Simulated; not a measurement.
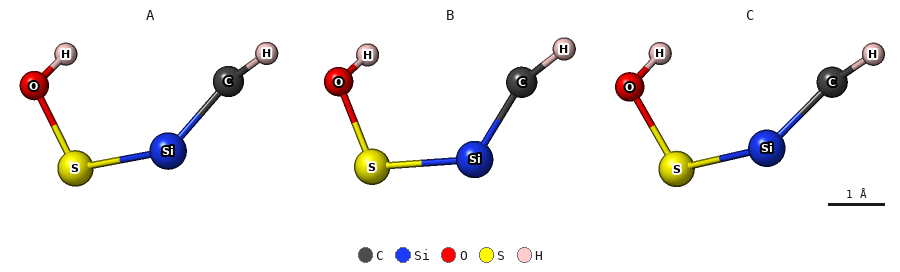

3 geometries from one relaxation of CH2OSSi, in shuffled order. Style: ball-and-stick. Shown from a free direction.



These are results of an electronic-structure code, RKS PBE0-D4/def2-TZVP, not measurements. Set-up: force threshold 0.005 eV/Å; at most 200 steps.

**Put them in the order of the run, from the start to the converged end.**

C, A, B. They are steps 0, 3, 13, at +8.58 kJ/mol, +3.21 kJ/mol relative to the last. Over 11 accepted moves (13 points after the start) the energy falls by 8.58 kJ/mol. Largest force component: 0.92 eV/Å at the start, 0.00093 eV/Å at the end. The line search rejected the trial steps at points 5, 9 of the run, counted from 0. The atom that moves furthest after the best rigid fit is the Si atom (0.30 Å). Largest moves by element: Si 0.30 Å, H 0.21 Å, C 0.20 Å, O 0.20 Å, S 0.17 Å. Near-neighbour distances that change, for instance: O–S 1.704 → 1.653 Å, C–Si 1.676 → 1.646 Å, S–Si 2.154 → 2.126 Å, C–H 1.100 → 1.078 Å. Among the angles between lasting bonds that change: Si–C–H 142.1° → 153.8°, C–Si–S 129.9° → 124.5°, Si–S–O 103.9° → 106.9°. Among other motions, groups turn about S–Si by about 40°. Cost: 67 s on 2 threads of Intel Xeon Platinum 8259CL @ 2.50GHz, with other jobs on the host.
